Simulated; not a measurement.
## Run report: CH6GeO (charge +1), geometry relaxation (part 1 of 2)

System: CH6GeO, charge +1, multiplicity 2.
Method: wB97X-V/def2-SVP, UKS.

The geometry comes from this level: PBE0-D4/def2-TZVP. Figures and captions count atoms from 1; the log counts them from 0 in places.

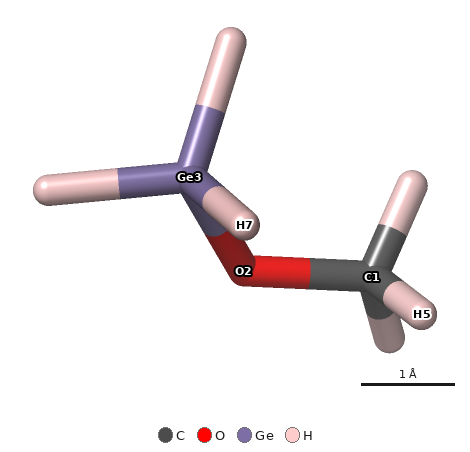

Figure 1. The structure as given in the input (stick view, seen at a tilt; atoms are numbered from 1 in the order of the input). Sticks mark near contacts. Bond lengths as drawn: C–H 1.09 to 1.10 Å, C–O 1.41 Å, Ge–H 1.53 to 1.54 Å and Ge–O 1.78 Å.

### The input
```yaml
crystal:
  periodic: [false, false, false]
  atoms:
    - {symbol: C, position_ang: [-0.461600, 0.939500, -0.879600]}
    - {symbol: O, position_ang: [-0.657300, -0.383600, -0.447300]}
    - {symbol: Ge, position_ang: [0.409500, -1.004400, 0.834300]}
    - {symbol: H, position_ang: [-1.194400, 1.152600, -1.661500]}
    - {symbol: H, position_ang: [0.540900, 1.094500, -1.301500]}
    - {symbol: H, position_ang: [-0.607700, 1.666800, -0.069200]}
    - {symbol: H, position_ang: [1.870200, -0.939000, 0.345100]}
    - {symbol: H, position_ang: [-0.054100, -2.444000, 1.070300]}
    - {symbol: H, position_ang: [0.242900, -0.128600, 2.092200]}
basis:
  gaussian: {orbitals: def2-SVP}
total_charge: 1
magnetization: {spin_polarized: true, initial_magnetization: 1}
hamiltonian: {xc: {name: wB97X-V}}
relax: {}
```

Machine: 1 thread of Intel Xeon (Sapphire Rapids), 64 GiB of memory available, shared host.

Command:
```bash
dft run run.yaml --threads 1 --pin off --max-ram 3480MiB --events-out events.jsonl --progress --plain --runs-dir runs
```

### Output
```
The last accepted step is kept in runs//last_step.txt (removed where the run ends without a failure and the disk answers)
Functional definition: wB97X-V
  name "wB97X-V"
  parameter omega = 0.3/bohr
  parameter cx = 0.167
  parameter cx1 = 0.603
  parameter cx2 = 1.194
  parameter css0 = 0.556
  parameter css1 = -0.257
  parameter cos0 = 1.219
  parameter cos1 = -1.850
  parameter b = 6.0
  parameter c = 0.01
  exchange = spin_sum(e_x_unif_sr(omega)*poly(b97_u_x, 1 - cx, cx1, cx2)) + cx*exact_x_sr(omega) + exact_x_lr(omega)
  correlation = spin_sum(e_c_pw_same_spin*poly(b97_u_same, css0, css1))
      + integral(e_c_pw_opposite_spin*poly(b97_u_opposite, cos0, cos1)) + vv10(b, c)
976 factors; integrals over basis functions are off by at most 3.2e-4 eV
284 factors; integrals over basis functions are off by at most 4.9e-7 eV
mean field evaluation 1: about -59662.0647 eV, gradient 4.9e1 eV
mean field evaluation 2: about -59641.5505 eV, gradient 8.7e1 eV
mean field evaluation 4: about -59673.7340 eV, gradient 5.3e0 eV
mean field evaluation 8: about -59674.0914 eV, gradient 2.6e-1 eV
mean field evaluation 16: about -59674.1114 eV, gradient 9.3e-4 eV
mean field evaluation 32: about -59674.0278 eV, gradient 2.1e0 eV
mean field -59674.11137786 eV, -2192.9831445708 hartree, gradient 5.9e-6 eV, S^2 0.755797; 2 other end points of the search recorded, 0 dependent functions left out
the calculation of the forces begins
reference -59674.11137629 eV, -2192.9831445130 hartree; 26, 25 occupied and 64, 65 virtual orbitals, 976 factors
relax step   1: F+E_penalty+E_count = -59674.11137786 eV  Δ(F+E_penalty+E_count) = +0.000e0 eV  max|allowed force component| = 2.859e0 eV/Å  Δτ_max = 0.0000 Å  (103 SCF iters, accepted)
these checks for a lower state are left out or cut short: starts, cluster_reference, orbital_swaps, neighbouring_geometries, increment
976 factors; integrals over basis functions are off by at most 3.2e-4 eV
284 factors; integrals over basis functions are off by at most 5.2e-7 eV
mean field -59674.48277537 eV, -2192.9967931778 hartree, gradient 2.0e-5 eV, S^2 0.754751; 0 other end points of the search recorded, 0 dependent functions left out
[... from here on the field's lines of each further geometry are left out, up to the last ...]
relax step   2: F+E_penalty+E_count = -59674.48277537 eV  Δ(F+E_penalty+E_count) = -3.714e-1 eV  max|allowed force component| = 1.404e0 eV/Å  Δτ_max = 0.1214 Å  (53 SCF iters, accepted)
relax step   3: F+E_penalty+E_count = -59674.61456605 eV  Δ(F+E_penalty+E_count) = -1.318e-1 eV  max|allowed force component| = 5.251e-1 eV/Å  Δτ_max = 0.0771 Å  (54 SCF iters, accepted)
relax step   4: F+E_penalty+E_count = -59674.60862497 eV  Δ(F+E_penalty+E_count) = +5.941e-3 eV  max|allowed force component| = 7.140e-1 eV/Å  Δτ_max = 0.1382 Å  (54 SCF iters, rejected (line search))
relax step   5: F+E_penalty+E_count = -59674.63112304 eV  Δ(F+E_penalty+E_count) = -1.656e-2 eV  max|allowed force component| = 5.497e-2 eV/Å  Δτ_max = 0.0582 Å  (56 SCF iters, accepted)
relax step   6: F+E_penalty+E_count = -59674.63128428 eV  Δ(F+E_penalty+E_count) = -1.612e-4 eV  max|allowed force component| = 1.182e-2 eV/Å  Δτ_max = 0.0037 Å  (79 SCF iters, accepted)
relax step   7: F+E_penalty+E_count = -59674.63129570 eV  Δ(F+E_penalty+E_count) = -1.142e-5 eV  max|allowed force component| = 7.231e-3 eV/Å  Δτ_max = 0.0009 Å  (76 SCF iters, accepted)
relax step   8: F+E_penalty+E_count = -59674.63130454 eV  Δ(F+E_penalty+E_count) = -8.844e-6 eV  max|allowed force component| = 8.673e-3 eV/Å  Δτ_max = 0.0012 Å  (47 SCF iters, accepted)
relax step   9: F+E_penalty+E_count = -59674.63131830 eV  Δ(F+E_penalty+E_count) = -1.376e-5 eV  max|allowed force component| = 1.200e-2 eV/Å  Δτ_max = 0.0015 Å  (46 SCF iters, accepted)
relax step  10: F+E_penalty+E_count = -59674.63133083 eV  Δ(F+E_penalty+E_count) = -1.253e-5 eV  max|allowed force component| = 1.741e-2 eV/Å  Δτ_max = 0.0023 Å  (48 SCF iters, accepted)
relax step  11: F+E_penalty+E_count = -59674.63146553 eV  Δ(F+E_penalty+E_count) = -1.347e-4 eV  max|allowed force component| = 4.748e-2 eV/Å  Δτ_max = 0.0101 Å  (50 SCF iters, accepted)
relax step  12: F+E_penalty+E_count = -59674.63257021 eV  Δ(F+E_penalty+E_count) = -1.105e-3 eV  max|allowed force component| = 1.357e-1 eV/Å  Δτ_max = 0.0334 Å  (58 SCF iters, accepted)
relax step  13: F+E_penalty+E_count = -59674.64098150 eV  Δ(F+E_penalty+E_count) = -8.411e-3 eV  max|allowed force component| = 3.399e-1 eV/Å  Δτ_max = 0.1119 Å  (58 SCF iters, accepted)
relax step  14: F+E_penalty+E_count = -59674.61527187 eV  Δ(F+E_penalty+E_count) = +2.571e-2 eV  max|allowed force component| = 1.284e0 eV/Å  Δτ_max = 0.1955 Å  (60 SCF iters, rejected (line search))
relax step  15: F+E_penalty+E_count = -59674.65836300 eV  Δ(F+E_penalty+E_count) = -1.738e-2 eV  max|allowed force component| = 2.580e-1 eV/Å  Δτ_max = 0.0952 Å  (56 SCF iters, accepted)
relax step  16: F+E_penalty+E_count = -59674.67090573 eV  Δ(F+E_penalty+E_count) = -1.254e-2 eV  max|allowed force component| = 5.224e-1 eV/Å  Δτ_max = 0.0956 Å  (58 SCF iters, accepted)
relax step  17: F+E_penalty+E_count = -59674.68002386 eV  Δ(F+E_penalty+E_count) = -9.118e-3 eV  max|allowed force component| = 4.858e-1 eV/Å  Δτ_max = 0.0605 Å  (58 SCF iters, accepted)
relax step  18: F+E_penalty+E_count = -59674.69489221 eV  Δ(F+E_penalty+E_count) = -1.487e-2 eV  max|allowed force component| = 3.522e-1 eV/Å  Δτ_max = 0.1671 Å  (61 SCF iters, accepted)
relax step  19: F+E_penalty+E_count = -59674.69473943 eV  Δ(F+E_penalty+E_count) = +1.528e-4 eV  max|allowed force component| = 3.137e-1 eV/Å  Δτ_max = 0.1338 Å  (53 SCF iters, rejected (line search))
relax step  20: F+E_penalty+E_count = -59674.70266033 eV  Δ(F+E_penalty+E_count) = -7.768e-3 eV  max|allowed force component| = 5.345e-2 eV/Å  Δτ_max = 0.0644 Å  (52 SCF iters, accepted)
relax step  21: F+E_penalty+E_count = -59674.70444900 eV  Δ(F+E_penalty+E_count) = -1.789e-3 eV  max|allowed force component| = 8.568e-2 eV/Å  Δτ_max = 0.0636 Å  (53 SCF iters, accepted)
relax step  22: F+E_penalty+E_count = -59674.70512721 eV  Δ(F+E_penalty+E_count) = -6.782e-4 eV  max|allowed force component| = 8.544e-2 eV/Å  Δτ_max = 0.0310 Å  (54 SCF iters, accepted)
relax step  23: F+E_penalty+E_count = -59674.70556821 eV  Δ(F+E_penalty+E_count) = -4.410e-4 eV  max|allowed force component| = 1.938e-2 eV/Å  Δτ_max = 0.0154 Å  (53 SCF iters, accepted)
relax step  24: F+E_penalty+E_count = -59674.70570624 eV  Δ(F+E_penalty+E_count) = -1.380e-4 eV  max|allowed force component| = 2.858e-2 eV/Å  Δτ_max = 0.0170 Å  (54 SCF iters, accepted)
relax step  25: F+E_penalty+E_count = -59674.70578241 eV  Δ(F+E_penalty+E_count) = -7.617e-5 eV  max|allowed force component| = 2.349e-2 eV/Å  Δτ_max = 0.0105 Å  (51 SCF iters, accepted)
relax step  26: F+E_penalty+E_count = -59674.70582833 eV  Δ(F+E_penalty+E_count) = -4.591e-5 eV  max|allowed force component| = 1.460e-2 eV/Å  Δτ_max = 0.0125 Å  (54 SCF iters, accepted)
relax step  27: F+E_penalty+E_count = -59674.70586519 eV  Δ(F+E_penalty+E_count) = -3.686e-5 eV  max|allowed force component| = 1.075e-2 eV/Å  Δτ_max = 0.0187 Å  (55 SCF iters, accepted)
relax step  28: F+E_penalty+E_count = -59674.70589839 eV  Δ(F+E_penalty+E_count) = -3.320e-5 eV  max|allowed force component| = 1.042e-2 eV/Å  Δτ_max = 0.0173 Å  (53 SCF iters, accepted)
the calculation of the forces begins
reference -59674.70590916 eV, -2193.0049931932 hartree; 26, 25 occupied and 64, 65 virtual orbitals, 976 factors
relax step  29: F+E_penalty+E_count = -59674.70591074 eV  Δ(F+E_penalty+E_count) = -1.235e-5 eV  max|allowed force component| = 5.717e-3 eV/Å  Δτ_max = 0.0105 Å  (50 SCF iters, accepted)
976 factors; integrals over basis functions are off by at most 3.6e-4 eV
284 factors; integrals over basis functions are off by at most 5.2e-7 eV
mean field evaluation 256: about -59674.7059 eV, gradient 3.9e-5 eV
```

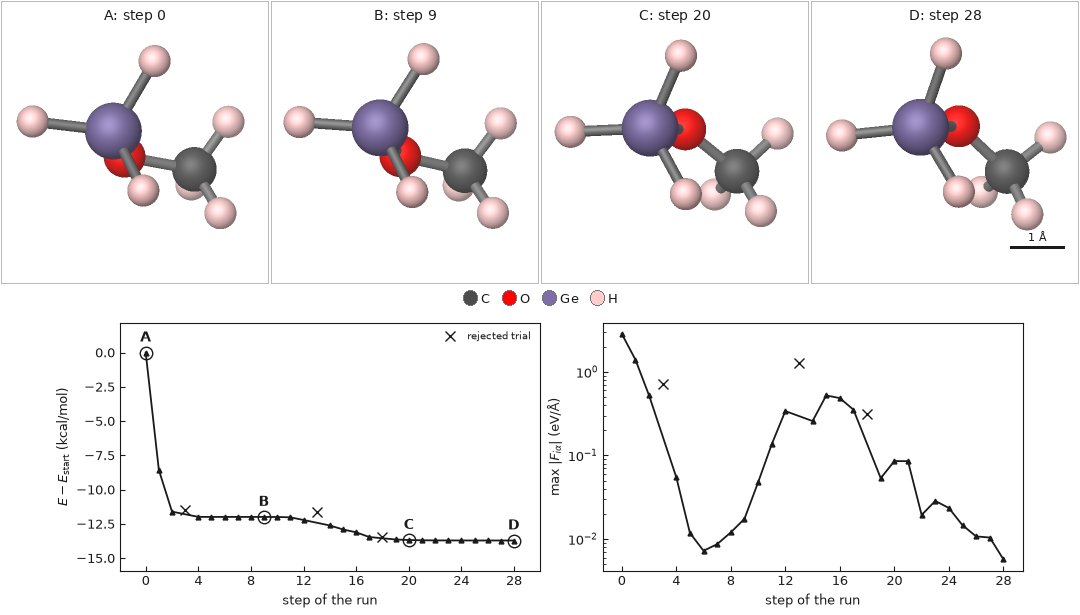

Figure 2. Frames of the relaxation (ball-and-stick view, seen at a tilt) above the curves, on which the letters mark them (the first geometry is step 0 here and step 1 in the log).

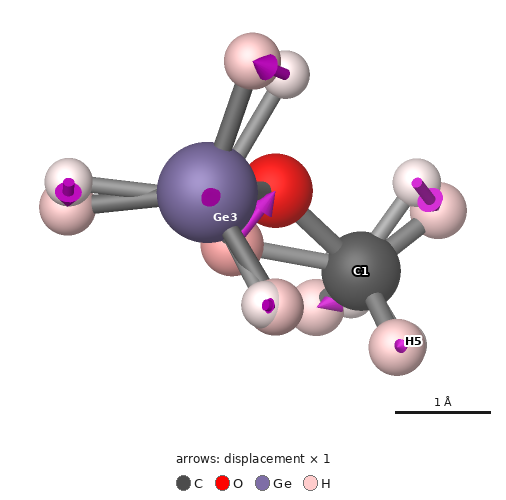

Figure 3. Start (faint) and end (solid) with the displacements as pink arrows, at true length (ball-and-stick view, seen at a tilt). The two geometries are laid on each other by the best rigid fit. O2 moves most after the best rigid fit: 0.74 Å. Largest moves by element: O 0.74 Å, H 0.64 Å, Ge 0.25 Å, C 0.07 Å. Among the contacts that change: O2–Ge3 1.779 → 1.965 Å, C1–O2 1.406 → 1.362 Å, C1–H4 1.093 → 1.121 Å, C1–H6 1.099 → 1.120 Å. Among the angles that change: O2–Ge3–H9 108.9° → 97.6°, C1–O2–Ge3 117.8° → 128.9°, H7–Ge3–H9 109.7° → 117.8°. The energy falls by 13.7 kcal/mol in 28 geometry steps. Largest force component: 2.9 eV/Å at the start, 0.0057 eV/Å at the end. The line search rejected the trial steps at points 3, 13, 18 (counted from 0) and went back. (Atoms are counted from 1 in the order of the input.)

```
mean field -59674.70591074 eV, -2193.0049932512 hartree, gradient 2.5e-5 eV, S^2 0.754615; 3 other end points of the search recorded, 0 dependent functions left out
the calculation of the forces begins
reference -59674.70590916 eV, -2193.0049931932 hartree; 26, 25 occupied and 64, 65 virtual orbitals, 976 factors
Total energy: -59674.70590916 eV, -2193.0049931932 hartree
Atom 0 at    -0.433472     0.984967    -0.919339 Å, force    -0.004650     0.001301    -0.001084 eV/Å
Atom 1 at    -0.690560     0.113759     0.096194 Å, force     0.000158     0.001815    -0.005717 eV/Å
Atom 2 at     0.542077    -1.111845     1.012731 Å, force    -0.004115     0.004335    -0.000624 eV/Å
Atom 3 at    -1.169820     0.758060    -1.733099 Å, force     0.004294     0.001437     0.004726 eV/Å
Atom 4 at     0.609022     1.007303    -1.272448 Å, force    -0.005714    -0.000822     0.003350 eV/Å
Atom 5 at    -0.810521     1.986962    -0.589218 Å, force     0.003174    -0.003601    -0.002460 eV/Å
Atom 6 at     1.847090    -0.824032     0.283651 Å, force    -0.000016    -0.004225     0.002922 eV/Å
Atom 7 at    -0.181807    -2.408922     0.687388 Å, force     0.004105     0.001716    -0.000024 eV/Å
Atom 8 at     0.376391    -0.552452     2.416942 Å, force     0.002764    -0.001957    -0.001088 eV/Å
Dipole moment:    -0.059304     0.426179    -0.439157 e Å
```

### Trajectory as extended XYZ (Å, eV, eV/Å), 23 of the 29 frames kept, from step=1 to step=29
```
9
Properties=species:S:1:pos:R:3:forces:R:3 step=1 energy=-59674.11138
C    -0.4616    0.9395   -0.8796   -1.3398  -0.2651  -1.1270
O    -0.6573   -0.3836   -0.4473   -0.5993   1.9194  -1.4480
Ge    0.4095   -1.0044    0.8343    1.9272  -2.2980   2.8589
H    -1.1944    1.1526   -1.6615   -0.1914  -0.0134  -0.1717
H     0.5409    1.0945   -1.3015    0.6449  -0.1716   0.1573
H    -0.6077    1.6668   -0.0692    0.1760   0.0622   0.6597
H     1.8702   -0.9390    0.3451   -0.2881   0.2731  -0.3275
H    -0.0541   -2.4440    1.0703   -0.1014   0.2499  -0.2102
H     0.2429   -0.1286    2.0922   -0.2281   0.2437  -0.3916
9
Properties=species:S:1:pos:R:3:forces:R:3 step=2 energy=-59674.48277
C    -0.4685    0.9521   -0.8919   -0.4907  -0.4840  -0.2362
O    -0.6011   -0.3565   -0.4073   -0.7012   1.2840  -1.2474
Ge    0.4507   -1.0885    0.9116    1.2593  -0.5011   1.4044
H    -1.2167    1.1354   -1.6745   -0.0125  -0.0521   0.0133
H     0.5624    1.0935   -1.2805    0.1596  -0.0138   0.0938
H    -0.5859    1.6657   -0.0488    0.1038   0.0139   0.1537
H     1.8457   -0.8835    0.2697   -0.3293  -0.1314   0.1016
H    -0.0927   -2.5031    1.0618    0.0298   0.1701  -0.0513
H     0.1945   -0.0613    2.0426   -0.0188  -0.2858  -0.2319
9
Properties=species:S:1:pos:R:3:forces:R:3 step=4 energy=-59674.60863 accepted=F
C    -0.5101    0.9459   -0.9282   -0.1804   0.7140  -0.5063
O    -0.5765   -0.3035   -0.4071   -0.0002  -0.1250   0.0643
Ge    0.5422   -1.1070    1.0052   -0.0731  -0.0256  -0.0587
H    -1.2643    1.1256   -1.7151    0.0335  -0.2389   0.1451
H     0.5185    1.1452   -1.3312    0.0033  -0.0536   0.2025
H    -0.6183    1.7116   -0.1140    0.1565  -0.1340   0.0328
H     1.9132   -0.9742    0.3511   -0.0310  -0.0103   0.0178
H    -0.1578   -2.4478    0.9751    0.0855  -0.0976   0.1249
H     0.2415   -0.1419    2.1469    0.0059  -0.0289  -0.0223
9
Properties=species:S:1:pos:R:3:forces:R:3 step=5 energy=-59674.63112
C    -0.5088    0.9708   -0.9385   -0.0132   0.0198  -0.0288
O    -0.5862   -0.2944   -0.4205   -0.0007  -0.0190   0.0122
Ge    0.5243   -1.1128    0.9913   -0.0303  -0.0484  -0.0070
H    -1.2663    1.1288   -1.7185    0.0066  -0.0068   0.0105
H     0.5311    1.1466   -1.3118   -0.0054   0.0077   0.0164
H    -0.5984    1.7093   -0.1026    0.0152  -0.0037  -0.0061
H     1.8886   -0.9682    0.3300    0.0067  -0.0054  -0.0058
H    -0.1170   -2.4884    1.0320    0.0276   0.0550   0.0003
H     0.2210   -0.1379    2.1213   -0.0065   0.0008   0.0084
```
